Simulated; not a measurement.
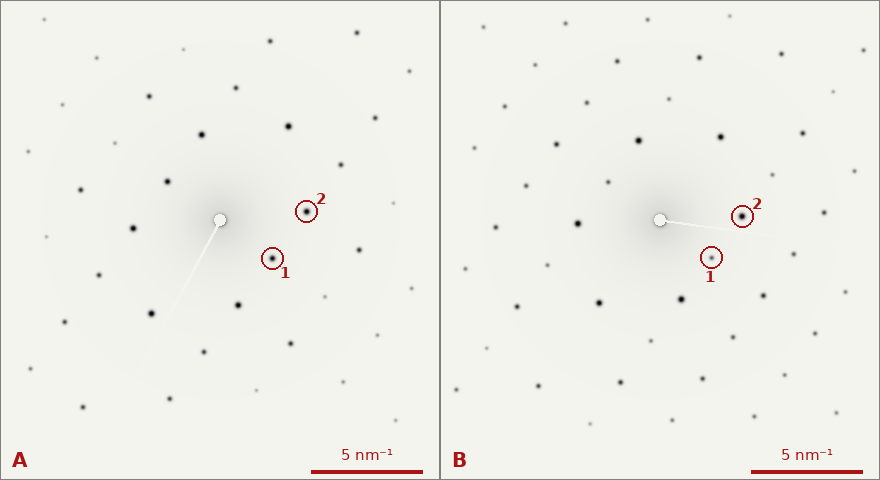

Kinematic electron diffraction patterns (120 kV, B = 0.5 Å², same scale) along [101] of the run's own cell, for the start and the end of one relaxation of TlGa with the program, DFT PBE, scalar-relativistic, plane waves, PAW. k mesh 12×12×8. The start is a generated model structure, and the relaxation ends in the nearest stationary point of its symmetry, not necessarily the ground state. Spot 1 is -1 0 1 and spot 2 is -1 -1 1 in both.

Start structure:

```
Tl Ga
1.0
     4.28486    0.00000    0.00000
     0.00000    4.28486    0.00000
     0.00000    0.00000    5.76846
Tl Ga
2 2
Direct
  0.00000 0.50000 0.43100
  0.50000 0.00000 0.56900
  0.00000 0.00000 0.00000
  0.50000 0.50000 0.00000
```

> Which pattern belongs to the start structure, and which to the relaxed one?

B is the start: its cell gives d(1) = 3.440 Å, d(2) = 2.682 Å and an angle of 38.8°. A is the relaxed structure, with d(1) = 3.389 Å (-1.5 %), d(2) = 2.529 Å (-5.7 %) and 41.7°.

> Name reflections whose intensity changes strongly on relaxation.

2 0 -2 goes from 31 to 1.7 % of the strongest spot; 2 -2 -2 goes from 18 to 0.86 % of the strongest spot; 1 0 -1 goes from 12 to 64 % of the strongest spot.

> Summarise the relaxation behind the change.

The volume changed by +2.1 % to 27.02 Å³ an atom; with the mean shift removed, the atoms moved by up to 0.58 Å relative to the cell; the space group stayed P4/nmm (No. 129); the free energy fell by 68 meV an atom. Relaxed cell: a = 3.801 Å, b = 3.801 Å, c = 7.484 Å, α = 90.00°, β = 90.00°, γ = 90.00°.

Cost: the PBE cell relaxation behind this (4 atoms in its input) needed 8.2 min of wall time on one thread of Arm Neoverse V2, with a peak memory of 0.62 GiB. Command: `dft run input.yaml --threads 1 --pin off --max-ram 2560MiB --backend cpu --events-out ev --progress --plain --runs-dir out`. The host was shared with other jobs. The program was a development build.
